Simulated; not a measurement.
**ZnGaP: density, localisation and related maps**

Input file:

```
crystal:
  lattice:
    - [4.01594, 0.0, 0.0]
    - [-2.00797, 3.47791, 0.0]
    - [0.0, 0.0, 4.4042]
  atoms:
    - { symbol: Zn, position: [0.0, 0.0, 0.5] }
    - { symbol: Ga, position: [0.66667, 0.33333, 0.0] }
    - { symbol: P, position: [0.33333, 0.66667, 0.5] }
hamiltonian:
  xc: pbe
  pseudopotentials: { kind: paw }
kpoints:
  mp_grid: { grid: [8, 8, 6] }
scf:
  occupations: { method: fermi_dirac, width: 0.05 }
output:
  forces: true
  stress: true
  eigenvalues: true
  write_density: true
  write_potential: true
  elf: true
  volumetric_format: npy
relax:
  f_tol: 0.01
  max_steps: 40
  cell: { stress_tol: 0.05, p_target: 5.0 }
```

Command:

```sh
dft run input.yaml --threads 2 --pin off --max-ram 5632MiB --backend cpu --events-out ev --progress --plain --runs-dir out
```

Below, planes, directions and counts refer to the conventional cell (a = 3.95 Å, b = 3.95 Å, c = 4.09 Å, α = 90.00°, β = 90.00°, γ = 120.00°).

The fields are those of the run's last geometry, not of the input's.

Space group P-6m2; a generated structure, not necessarily the stable one; computed pressure about 5 GPa in this cell.

Level of theory: Kohn-Sham DFT of a periodic cell, PBE, built-in PAW.

Core electrons are frozen (PAW), and the valence fields are smoothed inside the atomic spheres.

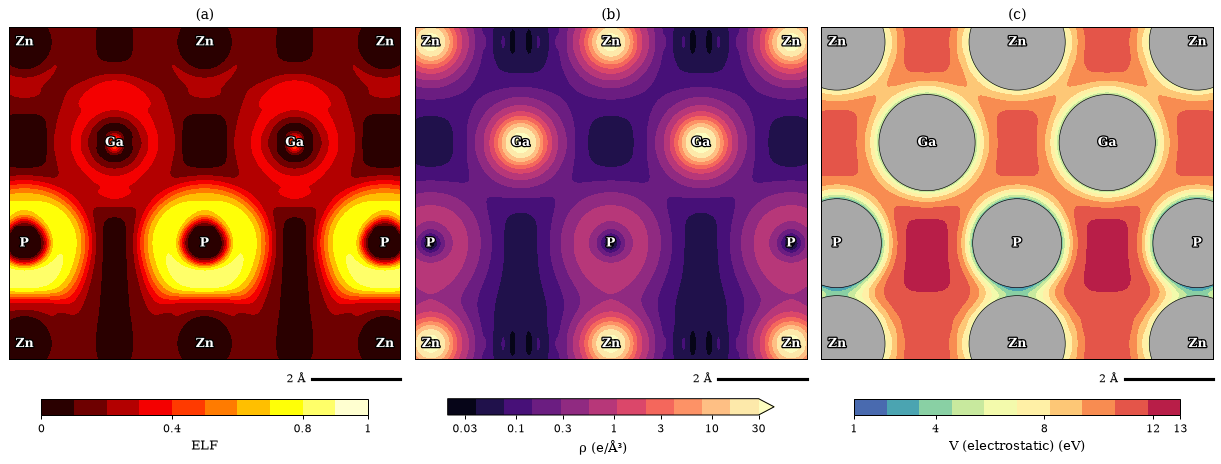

Figure 1. (a) electron localisation function; (b) valence charge density (pseudo); (c) electrostatic potential energy of an electron on the (110) plane of the conventional cell. Grey discs cover the atomic cores in the potential map.

**Interpret the plot.**

The plane passes through Zn, Ga and P nuclei.
Zn–P (2.28 Å): ρ at the midpoint is about 0.55 e/Å³; the ELF peaks at about 0.90 in the valence shell of P, 0.8 Å from its nucleus, and is about 0.60 at the midpoint.
Ga–P (3.06 Å): ρ is about 0.16 e/Å³ halfway; the ELF peaks at about 0.80 in the valence shell of P, 0.9 Å from its nucleus, and drops to about 0.25 between the two atoms.
Between the atoms the lowest density in this plane is 0.02 e/Å³.
The features right at Ga lie inside the PAW spheres, where the map follows smoothed inner orbitals and isn't to be read closely.
Outside the cores the potential energy rises away from the atoms and is highest about 2.0 Å from the nearest atoms; its zero is arbitrary.

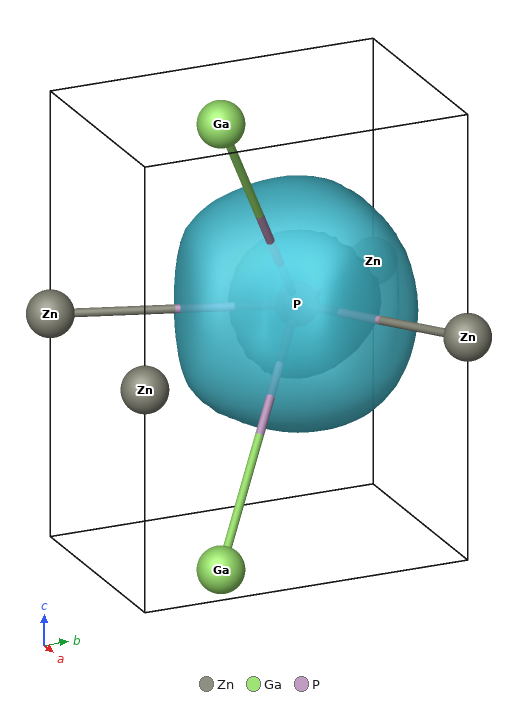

Figure 2. Isosurface of the electron localisation function at 0.7 (cyan), seen slightly off an axis. Core shells and regions of very low density are left out. Sticks mark near contacts.

**Describe the localisation domains.**

The surface consists of one region wrapped around P (its valence shell), counted in one cell of 3 atoms. Regions shared between cells count once.

**Metal or insulator at this level of theory?**

It is gapless in this calculation (a metal or semimetal).

Run time: the PBE cell relaxation behind this (3 atoms in its input) needed 24 s (wall time) on 2 threads of Arm Neoverse V1, with a peak memory of 0.4 GiB. The host was shared, so the time is rough. The program was a development build.
